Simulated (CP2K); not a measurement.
# Core excitations of dimethyl ether at the C K edge

The C K edge of one free molecule of dimethyl ether (C₂H₆O), computed by linear-response time-dependent DFT in CP2K (PBE with 45 % exact exchange, aug-cc-pVDZ basis) at a relaxed geometry; the core level is corrected by the GW2X method. Each line is drawn as a Gaussian of 0.5 eV full width. The dashed line marks the ionisation threshold.

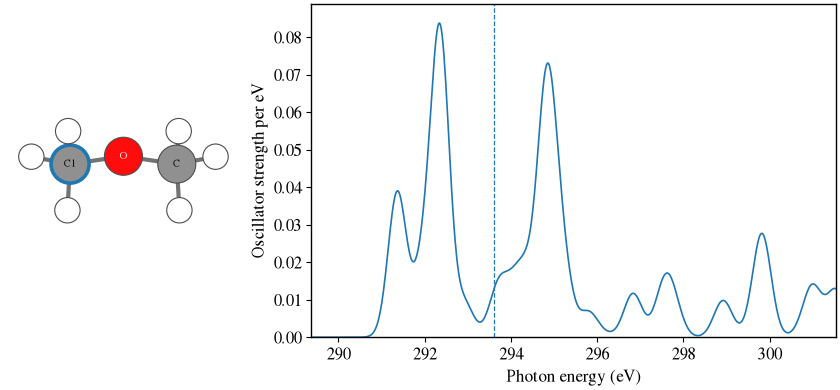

The first maximum lies at 291.4 eV, 2.2 eV below the threshold at 293.6 eV. C1 stands for two atoms with the same bonds; the curves are for one atom. Against measured spectra such C 1s lines come out up to 2.5 eV too high, by how much varies from molecule to molecule. Vibrations aren't included. Lines above the threshold stand for a continuum and depend on the basis set.

Measured cost: 14 s on 2 threads of Arm Neoverse V1, shared host (CP2K, core-level spectrum, PBEh(45%), all-electron, C2H6O, 9 atoms, basis aug-cc-pVDZ).
